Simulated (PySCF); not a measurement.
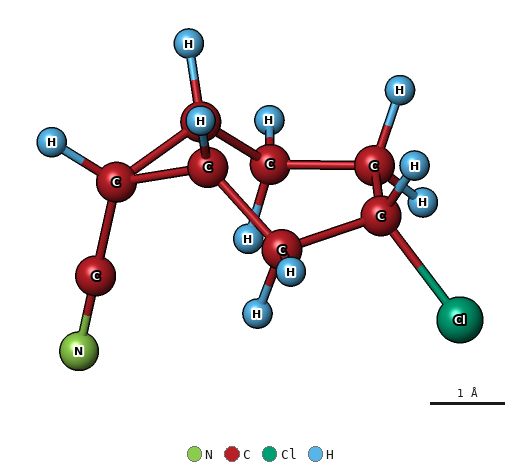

Figure 1. The structure (ball-and-stick view, seen at a tilt). Bond lengths as drawn: C–C 1.43 to 1.54 Å, C–Cl 1.79 Å, C–H 1.09 Å and C–N 1.15 Å.

**NMR shielding calculation of C$_{8}$H$_{10}$ClN**

- system: C$_{8}$H$_{10}$ClN
- method: GIAO revPBE/6-31G* NMR shielding, non-relativistic, gas phase (PySCF 2.14.0)

The geometry comes from this level: GFN1-xTB. Figures and captions count atoms from 1; the log counts them from 0 in places.

**The input**
```
{"job": {"xc": "revPBE", "basis": "6-31G*", "kind": "nmr", "pop": false}, "charge": 0, "multiplicity": 1}
N      3.096596    -0.697991     1.123626
C      2.507886    -0.099424     0.338458
C      1.771378     0.645863    -0.637801
C      0.428008     1.240911    -0.282301
C     -0.215733     0.932213     1.055099
C     -1.569919     0.244587     0.819752
C     -1.475874    -0.977560    -0.111141
Cl    -1.990892    -2.460595     0.745074
C     -0.069546    -1.216873    -0.673674
C      0.495836     0.079177    -1.221877
H      2.397668     1.225834    -1.310980
H      0.212337     2.222449    -0.694433
H      0.429229     0.279941     1.650526
H     -0.375132     1.853422     1.620648
H     -1.984992    -0.058472     1.783143
H     -2.259968     0.970389     0.378109
H     -2.175575    -0.851034    -0.942949
H     -0.124530    -1.973449    -1.459223
H      0.570762    -1.607209     0.121495
H      0.327314     0.258497    -2.279731
```

The first line tells a small driver script what to run in PySCF; the rest is the geometry in Å.

Launch command:
```bash
OMP_NUM_THREADS=1 python <driver script> task.json out
```

**What the program printed**
```
coarse grid: 17576 points
cycle   1  E = -825.5915280258  dE =  1.197e+00  |g| = 5.921e-01  |ddm| = 4.480e+00
cycle   2  E = -825.3485897292  dE =  2.429e-01  |g| = 1.173e+00  |ddm| = 1.961e+00
cycle   3  E = -825.6452911914  dE = -2.967e-01  |g| = 4.233e-01  |ddm| = 1.368e+00
cycle   4  E = -825.6865143905  dE = -4.122e-02  |g| = 7.459e-02  |ddm| = 4.103e-01
cycle   5  E = -825.6877200745  dE = -1.206e-03  |g| = 2.350e-02  |ddm| = 1.215e-01
cycle   6  E = -825.6878488515  dE = -1.288e-04  |g| = 9.778e-03  |ddm| = 3.987e-02
cycle   7  E = -825.6878728472  dE = -2.400e-05  |g| = 1.964e-03  |ddm| = 1.229e-02
cycle   8  E = -825.6878737524  dE = -9.051e-07  |g| = 5.815e-04  |ddm| = 2.790e-03
final grid: 166128 points
cycle   9  E = -825.5650015484  dE = -9.918e-05  |g| = 1.494e-02  |ddm| = 5.575e-02
cycle  10  E = -825.5649236378  dE =  7.791e-05  |g| = 2.304e-02  |ddm| = 4.420e-02
cycle  11  E = -825.5650571428  dE = -1.335e-04  |g| = 4.333e-03  |ddm| = 2.942e-02
cycle  12  E = -825.5650610520  dE = -3.909e-06  |g| = 2.019e-03  |ddm| = 5.660e-03
cycle  13  E = -825.5650619276  dE = -8.756e-07  |g| = 4.632e-04  |ddm| = 2.083e-03
cycle  14  E = -825.5650619784  dE = -5.081e-08  |g| = 1.047e-04  |ddm| = 5.656e-04
cycle  15  E = -825.5650619810  dE = -2.595e-09  |g| = 2.299e-05  |ddm| = 1.179e-04
cycle  16  E = -825.5650619812  dE = -1.357e-10  |g| = 6.287e-06  |ddm| = 3.631e-05
```

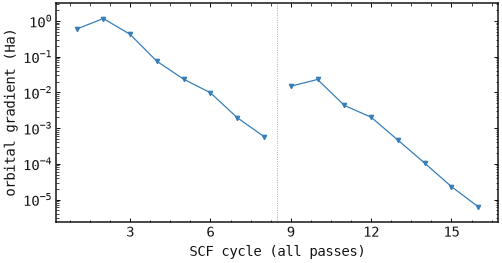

Figure 2. Convergence of the self-consistent field: orbital gradient against the SCF cycle. The dotted line marks the change from a coarse to the final integration grid. The first 8 cycles use a coarse grid, the final grid takes over at cycle 9, and the field converges after 16 cycles in all.

```
converged SCF energy = -825.5650619812

GIAO shielding tensors (ppm)
atom      isotropic    diamagn.    paramagn.     s11        s22        s33       span
  0 N        7.727     346.386    -338.659   -155.458   -133.744    312.383    467.841
  1 C       90.537     254.140    -163.603    -11.153     -4.847    287.611    298.764
  2 C      178.939     257.089     -78.150    154.478    162.649    219.692     65.214
  3 C      171.891     249.743     -77.852    141.327    171.606    202.742     61.415
  4 C      169.836     246.695     -76.858    161.581    168.444    179.485     17.904
  5 C      156.987     244.080     -87.093    135.241    161.242    174.480     39.239
  6 C      136.544     243.845    -107.301    107.855    132.300    169.478     61.623
  7 Cl     746.345    1145.930    -399.585    505.447    680.871   1052.717    547.270
  8 C      159.710     247.268     -87.558    139.822    160.687    178.621     38.798
  9 C      171.761     250.078     -78.316    143.731    167.644    203.909     60.178
 10 H       30.861      26.550       4.311     23.612     28.237     40.734     17.122
 11 H       31.053      30.590       0.463     24.527     27.923     40.709     16.182
 12 H       30.588      32.828      -2.240     26.429     30.253     35.081      8.652
 13 H       30.395      30.240       0.154     25.069     28.643     37.472     12.403
 14 H       30.260      30.188       0.071     24.532     30.952     35.295     10.763
 15 H       30.164      30.439      -0.275     25.347     29.167     35.978     10.631
 16 H       28.294      29.960      -1.665     24.024     28.038     32.820      8.796
 17 H       29.939      30.554      -0.615     24.672     30.006     35.139     10.467
 18 H       30.678      32.910      -2.232     25.410     32.672     33.953      8.543
 19 H       31.061      30.619       0.442     24.231     28.223     40.729     16.499
```

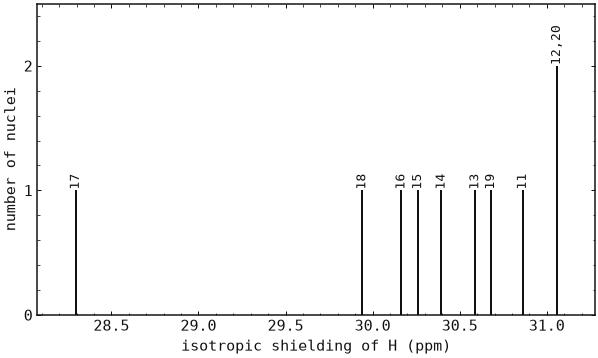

Figure 3. Isotropic shieldings of the hydrogen nuclei in this fixed geometry, labelled by atom number; shielding grows to the right, so chemical shift grows to the left. The least shielded is H17 (28.3 ppm), the most shielded H20 (31.1 ppm).

**Key numbers**

```tsv
quantity	value
outcome	converged
total energy	−825.565062 hartree
HOMO	−6.65 eV
LUMO	−0.27 eV
dipole moment	5.09 D
isotropic shielding, N	7.7 ppm
isotropic shielding, C	90.5 to 178.9 ppm
isotropic shielding, Cl	746.3 ppm
isotropic shielding, H	28.3 to 31.1 ppm
hardware	1 CPU thread, shared host
wall time	50 s
peak memory	0.81 GiB
```

Hardware used: one thread of Arm Neoverse V1. The machine was shared with other jobs.
